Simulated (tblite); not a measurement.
## Run report: C7H13, geometry relaxation (part 1 of 4)

C7H13, multiplicity 2, computed with GFN2-xTB geometry optimisation, gas phase (tblite 0.8.0).

It belongs to a series of runs on one base structure; here: H added to sp C.

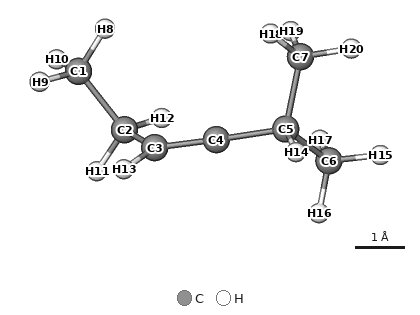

Figure 1. The input geometry (ball-and-stick view, seen at a tilt; atoms are numbered from 1 in the order of the input). Bond lengths as drawn: C–C 1.31 to 1.54 Å and C–H 1.08 to 1.10 Å.

**Input file**
```
{"job": {"kind": "relax", "xc": "GFN2-xTB", "basis": "xTB"}, "charge": 0, "multiplicity": 2}
C      2.875400    -0.767600    -0.642400
C      1.891000     0.371900    -0.946400
C      1.191500     0.812000     0.306500
C     -0.080100     0.612900     0.539900
C     -1.509100     0.358000     0.827000
C     -2.367600     0.885300    -0.333200
C     -1.754900    -1.127500     1.034200
H      2.349900    -1.636700    -0.240300
H      3.627800    -0.461900     0.090800
H      3.381200    -1.067400    -1.552800
H      2.441400     1.216700    -1.357500
H      1.174100     0.039300    -1.697400
H      1.767700     1.340900     1.060100
H     -1.785800     0.894700     1.731300
H     -3.430700     0.737700    -0.126200
H     -2.206100     1.961500    -0.464900
H     -2.118000     0.387600    -1.271100
H     -1.160800    -1.513400     1.876700
H     -1.487000    -1.713600     0.157600
H     -2.805100    -1.319800     1.269300
```

The first line tells a small driver script what to run in tblite; the rest is the geometry in Å.

Launched with:
```bash
OMP_NUM_THREADS=1 python <driver script> task.json out
```

**The program's output**
```
step      E/eV     max force
  0    -584.93166    2.112
  1    -584.98993    1.462
  2    -585.00004    0.652
  3    -585.00709    0.242
  4    -585.01107    0.199
  5    -585.01364    0.143
  6    -585.01469    0.095
  7    -585.01561    0.097
  8    -585.01648    0.133
  9    -585.01718    0.098
 10    -585.01767    0.064
 11    -585.01816    0.095
 12    -585.01882    0.129
 13    -585.01967    0.121
 14    -585.02057    0.070
 15    -585.02135    0.069
 16    -585.02198    0.083
 17    -585.02256    0.094
 18    -585.02321    0.094
 19    -585.02400    0.079
 20    -585.02487    0.084
 21    -585.02575    0.097
 22    -585.02673    0.100
 23    -585.02810    0.123
 24    -585.03032    0.146
 25    -585.03371    0.232
 26    -585.03794    0.254
 27    -585.04245    0.227
 28    -585.04749    0.212
 29    -585.05303    0.183
 30    -585.05860    0.802
 31    -585.06834    0.483
 32    -585.08034    0.152
 33    -585.08439    0.131
 34    -585.08837    0.184
 35    -585.09181    0.169
 36    -585.09468    0.112
 37    -585.09705    0.111
 38    -585.09941    0.136
 39    -585.10239    0.134
 40    -585.10472    0.122
 41    -585.10641    0.116
 42    -585.10777    0.093
 43    -585.10932    0.109
 44    -585.11107    0.122
 45    -585.11269    0.077
 46    -585.11399    0.066
 47    -585.11515    0.085
 48    -585.11645    0.113
 49    -585.11785    0.101
 50    -585.11908    0.080
 51    -585.12027    0.096
 52    -585.12188    0.143
 53    -585.12436    0.205
 54    -585.12737    0.194
 55    -585.13007    0.103
 56    -585.13184    0.095
 57    -585.13297    0.091
 58    -585.13394    0.083
 59    -585.13480    0.065
 60    -585.13539    0.050
 61    -585.13594    0.063
 62    -585.13638    0.074
 63    -585.13675    0.051
 64    -585.13707    0.038
 65    -585.13747    0.041
 66    -585.13783    0.057
 67    -585.13821    0.053
 68    -585.13857    0.047
 69    -585.13891    0.042
 70    -585.13919    0.039
 71    -585.13941    0.039
 72    -585.13957    0.028
 73    -585.13968    0.025
 74    -585.13978    0.024
 75    -585.13986    0.028
 76    -585.13994    0.022
 77    -585.14002    0.019
 78    -585.14010    0.018
 79    -585.14017    0.020
 80    -585.14024    0.023
 81    -585.14033    0.028
 82    -585.14042    0.024
 83    -585.14049    0.017
 84    -585.14054    0.016
 85    -585.14059    0.015
 86    -585.14064    0.016
 87    -585.14069    0.013
 88    -585.14074    0.014
 89    -585.14078    0.012
 90    -585.14082    0.017
 91    -585.14086    0.015
 92    -585.14090    0.012
 93    -585.14092    0.011
 94    -585.14094    0.010
```

**Trajectory as extended XYZ (Å, eV, eV/Å), 41 of the 95 frames kept, from step=0 to step=94**
```
20
Properties=species:S:1:pos:R:3:forces:R:3 step=0 energy=-584.93166
C     2.8754   -0.7676   -0.6424   -0.0840   0.0430   0.1500
C     1.8910    0.3719   -0.9464    0.5650  -0.2550  -0.0260
C     1.1915    0.8120    0.3065   -2.0580  -0.1540   0.4490
C    -0.0801    0.6129    0.5399    0.1890  -0.1050   0.0380
C    -1.5091    0.3580    0.8270    1.0880   0.1680  -0.8370
C    -2.3676    0.8853   -0.3332   -0.1480   0.3900  -0.0590
C    -1.7549   -1.1275    1.0342    0.0600  -0.6220   0.5430
H     2.3499   -1.6367   -0.2403    0.0080   0.1480  -0.0490
H     3.6278   -0.4619    0.0908   -0.1640   0.0220  -0.1440
H     3.3812   -1.0674   -1.5528    0.1070  -0.0500  -0.0990
H     2.4414    1.2167   -1.3575    0.1070   0.1090  -0.0720
H     1.1741    0.0393   -1.6974   -0.0810  -0.0080   0.0920
H     1.7677    1.3409    1.0601    0.4460   0.0130  -0.0910
H    -1.7858    0.8947    1.7313   -0.1760   0.1860   0.3520
H    -3.4307    0.7377   -0.1262    0.1570  -0.0700  -0.0030
H    -2.2061    1.9615   -0.4649    0.0170  -0.2330   0.0060
H    -2.1180    0.3876   -1.2711   -0.0010  -0.0010   0.1550
H    -1.1608   -1.5134    1.8767   -0.1270   0.1880  -0.2510
H    -1.4870   -1.7136    0.1576   -0.0070   0.1290  -0.0670
H    -2.8051   -1.3198    1.2693    0.1020   0.1030  -0.0890
20
Properties=species:S:1:pos:R:3:forces:R:3 step=2 energy=-585.00004
C     2.8743   -0.7671   -0.6399    0.0590  -0.0450  -0.0780
C     1.9018    0.3664   -0.9453   -0.1560   0.0810   0.1240
C     1.1598    0.8119    0.3144   -0.4880  -0.0410   0.0600
C    -0.0955    0.6064    0.5445    0.6430   0.0200  -0.1050
C    -1.4844    0.3617    0.8096   -0.5320  -0.1140   0.2150
C    -2.3696    0.8932   -0.3351    0.0640  -0.0510  -0.0180
C    -1.7526   -1.1399    1.0439    0.0340   0.1220  -0.1610
H     2.3496   -1.6329   -0.2414   -0.0470   0.0350   0.0040
H     3.6237   -0.4609    0.0873   -0.0260   0.0480  -0.0070
H     3.3838   -1.0686   -1.5545    0.0310  -0.0130   0.0370
H     2.4444    1.2197   -1.3588    0.0360   0.0110   0.0440
H     1.1731    0.0392   -1.6941    0.0610   0.0020   0.1160
H     1.7784    1.3393    1.0548    0.0930  -0.1270  -0.2260
H    -1.7890    0.8979    1.7372    0.0150  -0.0760  -0.1470
H    -3.4265    0.7355   -0.1256    0.0720  -0.0610   0.0640
H    -2.2053    1.9573   -0.4652    0.0360   0.1030  -0.0440
H    -2.1184    0.3880   -1.2667   -0.0200   0.0140   0.0390
H    -1.1623   -1.5094    1.8726    0.1210  -0.0150   0.1260
H    -1.4873   -1.7103    0.1562   -0.0040   0.0170  -0.0170
H    -2.8030   -1.3166    1.2671    0.0070   0.0920  -0.0260
20
Properties=species:S:1:pos:R:3:forces:R:3 step=5 energy=-585.01364
C     2.8747   -0.7670   -0.6419   -0.0340   0.0410   0.0250
C     1.8977    0.3696   -0.9390    0.0120  -0.0130  -0.0380
C     1.1481    0.8124    0.3143    0.1110  -0.0240  -0.0640
C    -0.0963    0.5997    0.5468   -0.1240  -0.0430   0.0580
C    -1.4972    0.3580    0.8130    0.0910   0.0150  -0.0340
C    -2.3672    0.8943   -0.3352   -0.0110   0.0170  -0.0010
C    -1.7503   -1.1382    1.0414   -0.0100  -0.0370   0.0310
H     2.3465   -1.6298   -0.2415   -0.0230   0.0150   0.0000
H     3.6213   -0.4574    0.0862    0.0000   0.0270   0.0090
H     3.3869   -1.0699   -1.5536    0.0020   0.0090   0.0140
H     2.4460    1.2204   -1.3541   -0.0190   0.0020   0.0760
H     1.1756    0.0389   -1.6866   -0.0250  -0.0130   0.0000
H     1.7878    1.3305    1.0386    0.0570  -0.0420  -0.0620
H    -1.7905    0.8951    1.7320   -0.0680   0.0110   0.0410
H    -3.4212    0.7310   -0.1214   -0.0030  -0.0140   0.0260
H    -2.2027    1.9612   -0.4679    0.0180  -0.0080  -0.0080
H    -2.1190    0.3880   -1.2645    0.0120  -0.0120  -0.0160
H    -1.1568   -1.5076    1.8762    0.0050   0.0410  -0.0380
H    -1.4871   -1.7085    0.1536    0.0120   0.0140  -0.0140
H    -2.8014   -1.3101    1.2646   -0.0020   0.0130  -0.0050
20
Properties=species:S:1:pos:R:3:forces:R:3 step=7 energy=-585.01561
C     2.8734   -0.7652   -0.6412    0.0050  -0.0020   0.0120
C     1.8968    0.3696   -0.9390   -0.0120  -0.0310  -0.0470
C     1.1461    0.8105    0.3117    0.0160  -0.0440  -0.0090
C    -0.0985    0.5958    0.5502    0.0910   0.0280   0.0200
C    -1.4975    0.3575    0.8128    0.0230   0.0200   0.0190
C    -2.3668    0.8954   -0.3355    0.0060  -0.0200  -0.0070
C    -1.7501   -1.1393    1.0418   -0.0100   0.0200  -0.0230
H     2.3440   -1.6276   -0.2415   -0.0110   0.0130   0.0060
H     3.6202   -0.4545    0.0863   -0.0070   0.0200   0.0160
H     3.3879   -1.0697   -1.5522   -0.0160   0.0200   0.0300
H     2.4456    1.2212   -1.3484   -0.0130   0.0280   0.0350
H     1.1748    0.0380   -1.6844   -0.0350  -0.0140  -0.0560
H     1.7945    1.3250    1.0295    0.0230  -0.0200  -0.0050
H    -1.7951    0.8946    1.7324   -0.0460  -0.0050   0.0130
H    -3.4195    0.7287   -0.1184   -0.0120   0.0080   0.0090
H    -2.2008    1.9620   -0.4693    0.0040  -0.0170   0.0000
H    -2.1186    0.3875   -1.2645    0.0050  -0.0010  -0.0080
H    -1.1544   -1.5047    1.8754    0.0040   0.0130  -0.0190
H    -1.4863   -1.7069    0.1520    0.0060   0.0050   0.0040
H    -2.8012   -1.3072    1.2635   -0.0190  -0.0190   0.0100
20
Properties=species:S:1:pos:R:3:forces:R:3 step=9 energy=-585.01718
C     2.8724   -0.7635   -0.6397    0.0140  -0.0210  -0.0080
C     1.8953    0.3676   -0.9427   -0.0230  -0.0090  -0.0140
C     1.1481    0.8059    0.3084   -0.0450  -0.0230   0.0420
C    -0.0958    0.5948    0.5550    0.0770   0.0530   0.0290
C    -1.4958    0.3586    0.8137   -0.0400   0.0050   0.0210
C    -2.3661    0.8949   -0.3358    0.0210  -0.0200   0.0030
C    -1.7507   -1.1387    1.0408    0.0050   0.0380  -0.0250
H     2.3413   -1.6251   -0.2410    0.0000   0.0030   0.0180
H     3.6188   -0.4508    0.0878   -0.0270   0.0160   0.0140
H     3.3877   -1.0681   -1.5491    0.0060   0.0000   0.0070
H     2.4440    1.2236   -1.3412   -0.0140   0.0190  -0.0270
H     1.1717    0.0362   -1.6871    0.0010  -0.0030  -0.0640
H     1.8016    1.3191    1.0221    0.0190  -0.0160   0.0180
H    -1.8021    0.8938    1.7337    0.0020  -0.0160  -0.0260
H    -3.4189    0.7276   -0.1155    0.0180   0.0160  -0.0090
H    -2.1991    1.9613   -0.4704   -0.0070  -0.0150  -0.0010
H    -2.1178    0.3868   -1.2653   -0.0050   0.0000   0.0100
H    -1.1525   -1.5014    1.8731   -0.0020  -0.0110   0.0010
H    -1.4853   -1.7054    0.1509   -0.0060   0.0040   0.0060
H    -2.8022   -1.3065    1.2634    0.0050  -0.0190   0.0050
20
Properties=species:S:1:pos:R:3:forces:R:3 step=12 energy=-585.01882
C     2.8715   -0.7633   -0.6390   -0.0310   0.0230  -0.0100
C     1.8913    0.3649   -0.9485   -0.0040   0.0190   0.0160
C     1.1502    0.7992    0.3093    0.0320   0.0240  -0.0080
C    -0.0918    0.6006    0.5667   -0.1050   0.0230   0.0720
C    -1.4956    0.3604    0.8153    0.0220  -0.0120  -0.0240
C    -2.3633    0.8929   -0.3357   -0.0060   0.0250  -0.0080
C    -1.7506   -1.1353    1.0387    0.0110  -0.0450   0.0290
H     2.3390   -1.6227   -0.2377    0.0120  -0.0080   0.0060
H     3.6134   -0.4448    0.0912   -0.0310   0.0090  -0.0030
H     3.3892   -1.0674   -1.5459    0.0280  -0.0250  -0.0100
H     2.4391    1.2272   -1.3384   -0.0330  -0.0340  -0.0420
H     1.1698    0.0345   -1.6984    0.0410   0.0170   0.0100
H     1.8113    1.3108    1.0181    0.0150  -0.0340   0.0080
H    -1.8088    0.8919    1.7328    0.0070   0.0170   0.0100
H    -3.4160    0.7288   -0.1142    0.0050  -0.0010  -0.0100
H    -2.1982    1.9586   -0.4717    0.0080   0.0200  -0.0100
H    -2.1173    0.3854   -1.2652    0.0080  -0.0200  -0.0020
H    -1.1516   -1.4995    1.8701   -0.0010  -0.0110   0.0040
H    -1.4850   -1.7031    0.1502   -0.0020   0.0070  -0.0180
H    -2.8016   -1.3084    1.2636    0.0230   0.0060  -0.0090
20
Properties=species:S:1:pos:R:3:forces:R:3 step=14 energy=-585.02057
C     2.8685   -0.7619   -0.6398   -0.0280   0.0280   0.0030
C     1.8853    0.3633   -0.9533    0.0060   0.0080   0.0080
C     1.1497    0.7931    0.3116    0.0310   0.0410  -0.0470
C    -0.0911    0.6111    0.5873   -0.0340   0.0150   0.0520
C    -1.4965    0.3612    0.8161    0.0430   0.0010  -0.0040
C    -2.3597    0.8925   -0.3367   -0.0210   0.0280  -0.0220
C    -1.7490   -1.1342    1.0375    0.0120  -0.0560   0.0210
H     2.3374   -1.6203   -0.2331    0.0150  -0.0050  -0.0250
H     3.6030   -0.4365    0.0950   -0.0120   0.0030  -0.0180
H     3.3938   -1.0690   -1.5425   -0.0010  -0.0110   0.0220
H     2.4304    1.2290   -1.3402   -0.0210  -0.0390  -0.0300
H     1.1716    0.0341   -1.7114    0.0020   0.0100   0.0600
H     1.8250    1.2967    1.0136   -0.0130  -0.0450   0.0060
H    -1.8158    0.8906    1.7313   -0.0190   0.0290   0.0390
H    -3.4114    0.7302   -0.1136   -0.0360  -0.0110  -0.0110
H    -2.1964    1.9575   -0.4744    0.0270   0.0380  -0.0170
H    -2.1162    0.3819   -1.2646    0.0230  -0.0210  -0.0170
H    -1.1500   -1.4990    1.8679    0.0170  -0.0200   0.0140
H    -1.4850   -1.6996    0.1476    0.0140  -0.0070  -0.0300
H    -2.7987   -1.3101    1.2630   -0.0040   0.0110  -0.0050
20
Properties=species:S:1:pos:R:3:forces:R:3 step=16 energy=-585.02198
C     2.8649   -0.7596   -0.6405    0.0060  -0.0040   0.0130
C     1.8807    0.3628   -0.9559   -0.0050  -0.0060  -0.0090
C     1.1488    0.7912    0.3112   -0.0270   0.0250  -0.0180
C    -0.0905    0.6204    0.6059    0.0770   0.0160   0.0080
C    -1.4963    0.3618    0.8172   -0.0080   0.0180   0.0290
C    -2.3579    0.8935   -0.3388    0.0020  -0.0050  -0.0050
C    -1.7467   -1.1360    1.0373    0.0120   0.0120  -0.0170
H     2.3371   -1.6188   -0.2313   -0.0010  -0.0070  -0.0320
H     3.5943   -0.4298    0.0967    0.0150   0.0070  -0.0070
H     3.3972   -1.0709   -1.5386   -0.0270   0.0140   0.0290
H     2.4228    1.2282   -1.3441    0.0130   0.0000  -0.0250
H     1.1729    0.0343   -1.7173   -0.0670  -0.0180   0.0450
H     1.8348    1.2829    1.0106   -0.0160  -0.0260   0.0180
H    -1.8219    0.8910    1.7318   -0.0270   0.0010   0.0130
H    -3.4097    0.7306   -0.1142   -0.0210   0.0020  -0.0230
H    -2.1934    1.9591   -0.4778    0.0220   0.0020  -0.0170
H    -2.1141    0.3783   -1.2648    0.0180   0.0060  -0.0020
H    -1.1475   -1.5002    1.8675    0.0190  -0.0260   0.0040
H    -1.4842   -1.6974    0.1439    0.0200  -0.0110  -0.0040
H    -2.7966   -1.3106    1.2622   -0.0060   0.0010  -0.0010
20
Properties=species:S:1:pos:R:3:forces:R:3 step=19 energy=-585.02400
C     2.8607   -0.7567   -0.6390    0.0010  -0.0050   0.0010
C     1.8747    0.3620   -0.9604   -0.0310   0.0070   0.0010
C     1.1482    0.7938    0.3080   -0.0130  -0.0110   0.0530
C    -0.0859    0.6330    0.6294   -0.0330  -0.0020  -0.0120
C    -1.4954    0.3650    0.8213   -0.0200  -0.0010  -0.0040
C    -2.3554    0.8945   -0.3411    0.0350  -0.0160   0.0210
C    -1.7421   -1.1367    1.0360    0.0080   0.0400  -0.0060
H     2.3365   -1.6190   -0.2338   -0.0230  -0.0080   0.0110
H     3.5873   -0.4215    0.0979    0.0140   0.0010   0.0160
H     3.3976   -1.0709   -1.5314    0.0000   0.0220  -0.0370
H     2.4158    1.2260   -1.3537    0.0050  -0.0030  -0.0220
H     1.1631    0.0313   -1.7162   -0.0680  -0.0340   0.0200
H     1.8433    1.2640    1.0115    0.0230   0.0180   0.0130
H    -1.8327    0.8916    1.7346   -0.0080  -0.0280  -0.0250
H    -3.4099    0.7319   -0.1195    0.0530   0.0200  -0.0300
H    -2.1867    1.9602   -0.4842   -0.0010  -0.0430  -0.0040
H    -2.1085    0.3751   -1.2650    0.0120   0.0180   0.0230
H    -1.1427   -1.5057    1.8662   -0.0090   0.0050  -0.0380
H    -1.4798   -1.6961    0.1398    0.0140   0.0210   0.0310
H    -2.7935   -1.3110    1.2607    0.0400  -0.0020  -0.0120
```

Cost: the GFN2-xTB geometry optimisation behind this (20 atoms in its input) took 0.57 s (wall time) on one thread of Arm Neoverse V1, with a peak memory of 0.18 GiB. The host was shared with other jobs.
